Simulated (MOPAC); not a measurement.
**Geometry relaxation, with input and output: C₂H₈Si (part 1 of 2)**

System: C₂H₈Si.
Method: MNDOD, closed shell, COSMO solvent acetonitrile (MOPAC 23.2.5).

The geometry comes from this level: GFN2-xTB.

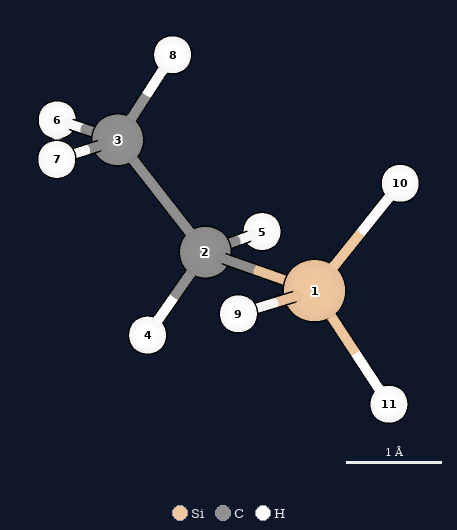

The starting structure (ball-and-stick view, seen at a tilt; atoms are numbered from 1 in the order of the input). Bond lengths as drawn: C–C 1.53 Å, C–H 1.09 Å, C–Si 1.90 Å and H–Si 1.46 to 1.47 Å.

Key numbers:

- outcome: converged
- heat of formation: −18.24 kcal/mol
- basis functions: 25
- largest force: 0.018 eV/Å
- HOMO: −11.79 eV
- LUMO: 2.10 eV
- dipole moment: 1.26 D
- hardware: 1 thread of Arm Neoverse N1, 98 GiB of memory available, shared host
- peak memory: 0.072 GiB

Remarks:

MOPAC's energies along a path are heats of formation.

The input (mol.mop):
```
CYCLES=200 EPS=35.7 SINGLET GNORM=1 LBFGS MNDOD AUX(PRECISION=9) THREADS=1


Si -0.30540 1 -0.41760 1 -1.39900 1
C  -0.28750 1 -0.41690 1  0.50290 1
C   0.52430 1  0.73280 1  1.09040 1
H   0.11920 1 -1.36130 1  0.86960 1
H  -1.31070 1 -0.35780 1  0.87970 1
H   0.50560 1  0.70800 1  2.17980 1
H   1.56200 1  0.67360 1  0.76860 1
H   0.12400 1  1.69140 1  0.76660 1
H   1.06990 1 -0.44850 1 -1.90310 1
H  -0.97070 1  0.79530 1 -1.88320 1
H  -1.03060 1 -1.59910 1 -1.87250 1
```

File mol.sdf:
```

     RDKit          3D

 11 10  0  0  0  0  0  0  0  0999 V2000
   -0.3054   -0.4176   -1.3990 Si  0  0  0  0  0  4  0  0  0  0  0  0
   -0.2875   -0.4169    0.5029 C   0  0  0  0  0  0  0  0  0  0  0  0
    0.5243    0.7328    1.0904 C   0  0  0  0  0  0  0  0  0  0  0  0
    0.1192   -1.3613    0.8696 H   0  0  0  0  0  0  0  0  0  0  0  0
   -1.3107   -0.3578    0.8797 H   0  0  0  0  0  0  0  0  0  0  0  0
    0.5056    0.7080    2.1798 H   0  0  0  0  0  0  0  0  0  0  0  0
    1.5620    0.6736    0.7686 H   0  0  0  0  0  0  0  0  0  0  0  0
    0.1240    1.6914    0.7666 H   0  0  0  0  0  0  0  0  0  0  0  0
    1.0699   -0.4485   -1.9031 H   0  0  0  0  0  0  0  0  0  0  0  0
   -0.9707    0.7953   -1.8832 H   0  0  0  0  0  0  0  0  0  0  0  0
   -1.0306   -1.5991   -1.8725 H   0  0  0  0  0  0  0  0  0  0  0  0
  2  1  1  0
  3  2  1  0
  4  2  1  0
  5  2  1  0
  6  3  1  0
  7  3  1  0
  8  3  1  0
  9  1  1  0
 10  1  1  0
 11  1  1  0
M  END
$$$$
```

Run as:
```bash
obabel mol.sdf -omop -xk "CYCLES=200 EPS=35.7 SINGLET GNORM=1 LBFGS MNDOD AUX(PRECISION=9) THREADS=1" -O mol.mop
mopac mol.mop
```

Log:
```
MOPAC v23.2.5
MNDOD CALCULATION RESULTS

 *  MNDOD      - The MNDOD Hamiltonian to be used
 *  SINGLET    - SPIN STATE DEFINED AS A SINGLET
 *  EPS=35.7   - USE COSMO IMPLICIT SOLVATION MODEL
 *  LBFGS      - USE THE LBFGS GEOMETRY OPTIMIZER
 *  THREADS=1  - MULTI-THREADING NOT USED
 *  CYCLES=    - DO A MAXIMUM OF 200 STEPS
 *  GNORM      - EXIT WHEN GRADIENT NORM DROPS BELOW 1.000
 *  AUX        - OUTPUT AUXILIARY INFORMATION
CYCLES=200 EPS=35.7 SINGLET GNORM=1 LBFGS MNDOD AUX(PRECISION=9) THREADS=1

   ATOM   CHEMICAL          X               Y               Z
  NUMBER   SYMBOL      (ANGSTROMS)     (ANGSTROMS)     (ANGSTROMS)

     1      Si         -0.30540000  *  -0.41760000  *  -1.39900000  *
     2       C         -0.28750000  *  -0.41690000  *   0.50290000  *
     3       C          0.52430000  *   0.73280000  *   1.09040000  *
     4       H          0.11920000  *  -1.36130000  *   0.86960000  *
     5       H         -1.31070000  *  -0.35780000  *   0.87970000  *
     6       H          0.50560000  *   0.70800000  *   2.17980000  *
     7       H          1.56200000  *   0.67360000  *   0.76860000  *
     8       H          0.12400000  *   1.69140000  *   0.76660000  *
     9       H          1.06990000  *  -0.44850000  *  -1.90310000  *
    10       H         -0.97070000  *   0.79530000  *  -1.88320000  *
    11       H         -1.03060000  *  -1.59910000  *  -1.87250000  *

          CARTESIAN COORDINATES

    NO.       ATOM           X           Y           Z

     1        Si         -0.3054     -0.4176     -1.3990
     2         C         -0.2875     -0.4169      0.5029
     3         C          0.5243      0.7328      1.0904
     4         H          0.1192     -1.3613      0.8696
     5         H         -1.3107     -0.3578      0.8797
     6         H          0.5056      0.7080      2.1798
     7         H          1.5620      0.6736      0.7686
     8         H          0.1240      1.6914      0.7666
     9         H          1.0699     -0.4485     -1.9031
    10         H         -0.9707      0.7953     -1.8832
    11         H         -1.0306     -1.5991     -1.8725

           Empirical Formula: C2 H8 Si  =    11 atoms

      MOLECULAR POINT GROUP   :   Cs

 SINGLET STATE CALCULATION

      RHF CALCULATION, NO. OF DOUBLY OCCUPIED LEVELS = 10

          Geometry optimization using L-BFGS
 CYCLE:     1 TIME:   0.012 TIME LEFT:  2.00D  GRAD.:    74.404 HEAT: -14.63904
 CYCLE:     2 TIME:   0.004 TIME LEFT:  2.00D  GRAD.:    73.549 HEAT: -14.69361
 CYCLE:     3 TIME:   0.008 TIME LEFT:  2.00D  GRAD.:    17.909 HEAT: -17.78881
 CYCLE:     4 TIME:   0.004 TIME LEFT:  2.00D  GRAD.:    73.570 HEAT: -14.69356
 CYCLE:     5 TIME:   0.008 TIME LEFT:  2.00D  GRAD.:    17.924 HEAT: -17.78874
 CYCLE:     6 TIME:   0.004 TIME LEFT:  2.00D  GRAD.:    12.581 HEAT: -18.06580
 CYCLE:     7 TIME:   0.008 TIME LEFT:  2.00D  GRAD.:    13.060 HEAT: -18.16352
 CYCLE:     8 TIME:   0.004 TIME LEFT:  2.00D  GRAD.:     5.383 HEAT: -18.22216
 CYCLE:     9 TIME:   0.008 TIME LEFT:  2.00D  GRAD.:     1.814 HEAT: -18.23326
 CYCLE:    10 TIME:   0.004 TIME LEFT:  2.00D  GRAD.:     1.439 HEAT: -18.23626
 CYCLE:    11 TIME:   0.008 TIME LEFT:  2.00D  GRAD.:     1.423 HEAT: -18.24289
 CYCLE:    12 TIME:   0.004 TIME LEFT:  2.00D  GRAD.:     3.479 HEAT: -18.24200
 CYCLE:    13 TIME:   0.008 TIME LEFT:  2.00D  GRAD.:     0.869 HEAT: -18.24473

 -------------------------------------------------------------------------------
 CYCLES=200 EPS=35.7 SINGLET GNORM=1 LBFGS MNDOD AUX(PRECISION=9) THREADS=1

     HERBERTS TEST WAS SATISFIED IN BFGS
     SCF FIELD WAS ACHIEVED

                              MNDOD CALCULATION

          FINAL HEAT OF FORMATION =        -18.24473 KCAL/MOL =     -76.33595 KJ/MOL
          VAN DER WAALS AREA      =        114.72 SQUARE ANGSTROMS

          DIELECTRIC ENERGY       =         -0.09576 EV
          COSMO AREA              =        114.72 SQUARE ANGSTROMS
          COSMO VOLUME            =        104.02 CUBIC ANGSTROMS

          GRADIENT NORM           =          0.86905          =       0.26203 PER ATOM
          IONIZATION POTENTIAL    =         11.793151 EV
          HOMO LUMO ENERGIES (EV) =        -11.793  2.100
          NO. OF FILLED LEVELS    =         10
          MOLECULAR WEIGHT        =         60.1707         POINT GROUP:  Cs

          MOLECULAR DIMENSIONS (Angstroms)

            Atom       Atom       Distance
            H    11    H     6     4.88744
            H     5    H     9     3.26160
            H     4    H    10     3.18224

          SCF CALCULATIONS        =         15

          WALL-CLOCK TIME         =      0.090 SECONDS
          COMPUTATION TIME        =      0.091 SECONDS

   ATOM   CHEMICAL          X               Y               Z
  NUMBER   SYMBOL      (ANGSTROMS)     (ANGSTROMS)     (ANGSTROMS)

     1      Si         -0.30663558  *  -0.41926225  *  -1.38604318  *
     2       C         -0.28992352  *  -0.41991512  *   0.49106764  *
     3       C          0.52698587  *   0.73743499  *   1.08114772  *
     4       H          0.12269940  *  -1.39590560  *   0.85890684  *
     5       H         -1.34412435  *  -0.36803791  *   0.87087529  *
     6       H          0.50492843  *   0.70812146  *   2.19125955  *
     7       H          1.59452648  *   0.69091670  *   0.77281175  *
     8       H          0.12836780  *   1.72818750  *   0.77067495  *
     9       H          1.01353765  *  -0.45319829  *  -1.89989545  *
    10       H         -0.94596675  *   0.74447092  *  -1.88060899  *
    11       H         -1.00429544  *  -1.55291240  *  -1.87039613  *

                             CARTESIAN COORDINATES

   1   Si       -0.306635575    -0.419262251    -1.386043184
   2    C       -0.289923520    -0.419915124     0.491067644
   3    C        0.526985869     0.737434987     1.081147724
   4    H        0.122699404    -1.395905596     0.858906844
   5    H       -1.344124347    -0.368037908     0.870875293
   6    H        0.504928435     0.708121455     2.191259546
   7    H        1.594526481     0.690916701     0.772811754
   8    H        0.128367798     1.728187504     0.770674949
   9    H        1.013537645    -0.453198288    -1.899895451
  10    H       -0.945966751     0.744470922    -1.880608989
  11    H       -1.004295438    -1.552912403    -1.870396131

           Empirical Formula: C2 H8 Si  =    11 atoms

      MOLECULAR POINT GROUP   :   Cs

                  EIGENVALUES
 -35.72784 -25.15524 -18.48216 -15.51379 -14.75977 -13.88013 -13.59671 -13.17605
 -12.84187 -11.79315   2.10047   2.82427   2.88722   3.03996   3.61454   4.03823
   4.17215   4.44855   5.20353   5.61156  12.40181  12.41643  13.19925  13.32256
  13.93586

              NET ATOMIC CHARGES AND DIPOLE CONTRIBUTIONS

  ATOM NO.   TYPE          CHARGE      No. of ELECS.   s-Pop       p-Pop       d-Pop
    1         Si           1.118151        2.8818     0.99403     1.66823     0.21959
    2          C          -0.336940        4.3369     1.25891     3.07803
    3          C           0.057485        3.9425     1.21001     2.73251
    4          H           0.051777        0.9482     0.94822
    5          H           0.052460        0.9475     0.94754
    6          H          -0.003211        1.0032     1.00321
    7          H          -0.001266        1.0013     1.00127
    8          H          -0.001273        1.0013     1.00127
    9          H          -0.312627        1.3126     1.31263
   10          H          -0.312339        1.3123     1.31234
   11          H          -0.312217        1.3122     1.31222
 DIPOLE           X         Y         Z       TOTAL
 POINT-CHG.     0.045     0.058     0.929     0.932
 HYBRID        -0.036    -0.057     0.333     0.339
 SUM            0.008     0.002     1.261     1.261

          ATOMIC ORBITAL ELECTRON POPULATIONS

     Atom    s        px        py        pz      x^2-y^2     xz        z^2       yz        xy
    1 Si   0.99403   0.54982   0.55041   0.56801   0.03208   0.04555   0.06382   0.04519   0.03295
    2  C   1.25891   0.95883   0.95887   1.16033
    3  C   1.21001   0.90885   0.90328   0.92037
    4  H   0.94822
    5  H   0.94754
    6  H   1.00321
    7  H   1.00127
    8  H   1.00127
    9  H   1.31263
   10  H   1.31234
   11  H   1.31222

 *                    *
 * JOB ENDED NORMALLY *
 *                    *

 TOTAL JOB TIME:             0.09 SECONDS

 == MOPAC DONE ==
```

Trajectory as extended XYZ (Å, eV, eV/Å), 13 frames, from step=0 to step=12:
```
11
Properties=species:S:1:pos:R:3:forces:R:3 step=0 energy=-0.63481
Si   -0.3054   -0.4176   -1.3990   -0.0111  -0.0042  -0.2190
C    -0.2875   -0.4169    0.5029    0.2935   0.4513  -1.1271
C     0.5243    0.7328    1.0904   -0.2876  -0.4040  -0.3339
H     0.1192   -1.3613    0.8696    0.4165  -1.0524   0.2730
H    -1.3107   -0.3578    0.8797   -1.1201   0.0267   0.2869
H     0.5056    0.7080    2.1798   -0.0045  -0.0020   0.8389
H     1.5620    0.6736    0.7686    1.0302   0.0236  -0.1915
H     0.1240    1.6914    0.7666   -0.3227   0.9769  -0.1931
H     1.0699   -0.4485   -1.9031   -0.9404   0.0052   0.2305
H    -0.9707    0.7953   -1.8832    0.4516  -0.8389   0.2181
H    -1.0306   -1.5991   -1.8725    0.4946   0.8178   0.2172
11
Properties=species:S:1:pos:R:3:forces:R:3 step=1 energy=-0.63718
Si   -0.3054   -0.4176   -1.3991   -0.0109  -0.0041  -0.2172
C    -0.2874   -0.4168    0.5026    0.2832   0.4361  -1.1119
C     0.5242    0.7327    1.0903   -0.2791  -0.3919  -0.3291
H     0.1193   -1.3615    0.8697    0.4104  -1.0384   0.2669
H    -1.3110   -0.3578    0.8798   -1.1051   0.0258   0.2807
H     0.5056    0.7080    2.1800   -0.0048  -0.0025   0.8274
H     1.5622    0.6736    0.7686    1.0191   0.0242  -0.1881
H     0.1239    1.6916    0.7666   -0.3184   0.9667  -0.1898
H     1.0697   -0.4485   -1.9030   -0.9365   0.0051   0.2288
H    -0.9706    0.7951   -1.8832    0.4496  -0.8354   0.2164
H    -1.0305   -1.5989   -1.8724    0.4925   0.8143   0.2159
11
Properties=species:S:1:pos:R:3:forces:R:3 step=2 energy=-0.77140
Si   -0.3056   -0.4176   -1.4054   -0.0171  -0.0180   0.1973
C    -0.2895   -0.4191    0.4780   -0.0193  -0.0296   0.3312
C     0.5241    0.7327    1.0834    0.0221   0.0331  -0.0810
H     0.1277   -1.3848    0.8724   -0.0530  -0.0212  -0.1829
H    -1.3356   -0.3580    0.8829   -0.0040  -0.0600  -0.1777
H     0.5050    0.7073    2.1981   -0.0180  -0.0231  -0.2183
H     1.5885    0.6754    0.7654    0.0291   0.0826   0.0740
H     0.1168    1.7170    0.7633    0.0654   0.0570   0.0738
H     1.0375   -0.4485   -1.8961   -0.3125  -0.0094  -0.0025
H    -0.9552    0.7664   -1.8766    0.1455  -0.2819  -0.0035
H    -1.0136   -1.5709   -1.8656    0.1618   0.2706  -0.0105
```
